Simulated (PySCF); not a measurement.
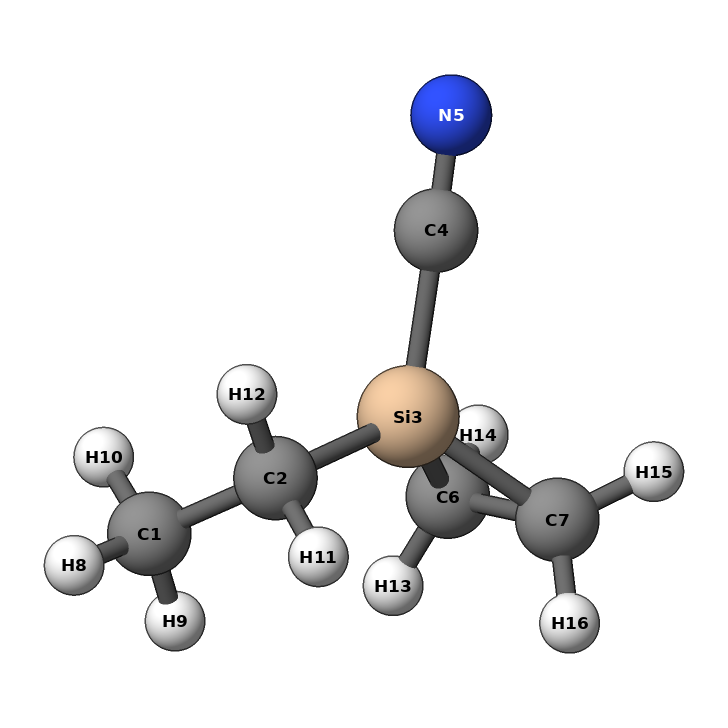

Geometry: an image of a reaction path computed with GFN2-xTB, not a minimum. Level of theory: GIAO PBE0/pcSseg-1 NMR shielding, non-relativistic, gas phase (PySCF 2.14.0). Principal shieldings σ11 ≤ σ22 ≤ σ33, span Ω = σ33 − σ11, skew κ = 3(σiso − σ22)/Ω.

Give the shielding tensors of the N atoms.

```csv
atom,σ11,σ22,σ33,σiso,Ω,κ
N5,−305.4,−283.4,308.5,−93.4,613.9,0.93
```

Shieldings and span in ppm.

Timing: the PBE0/pcSseg-1 NMR shielding run behind this (16 atoms in its input) took 18 s (wall time) on one thread of Arm Neoverse V1, with a peak memory of 0.88 GiB. The host was shared, so the time is rough.
